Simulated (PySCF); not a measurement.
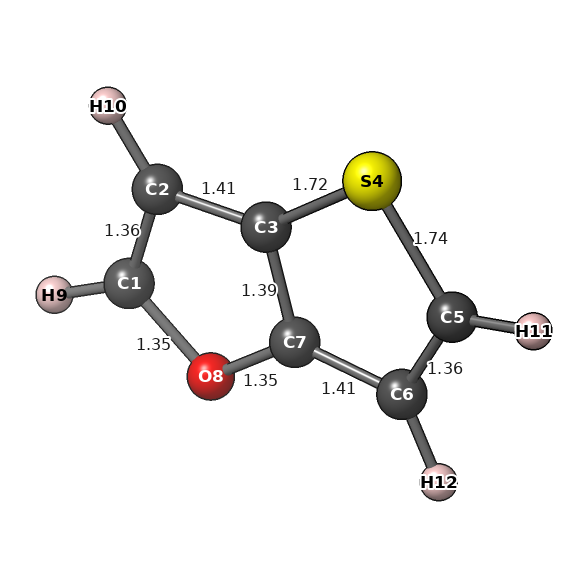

Bond lengths are marked in Å; every bond is drawn as one stick. The geometry was computed by an optimisation with GFN2-xTB. No frequency run is at hand to confirm it as a minimum.

Assign a bond order to each marked bond.

C1–C2 aromatic; C1–O8 aromatic; C2–C3 aromatic; C3–S4 aromatic; C3–C7 aromatic; S4–C5 aromatic; C5–C6 aromatic; C6–C7 aromatic; C7–O8 aromatic.

Give the structure as SMILES.

c1cc2sccc2o1

Time and hardware: the B3LYP/pcJ-1 indirect spin-spin coupling run behind this (12 atoms in its input) needed 64 s of wall time on one thread (processor not recorded).
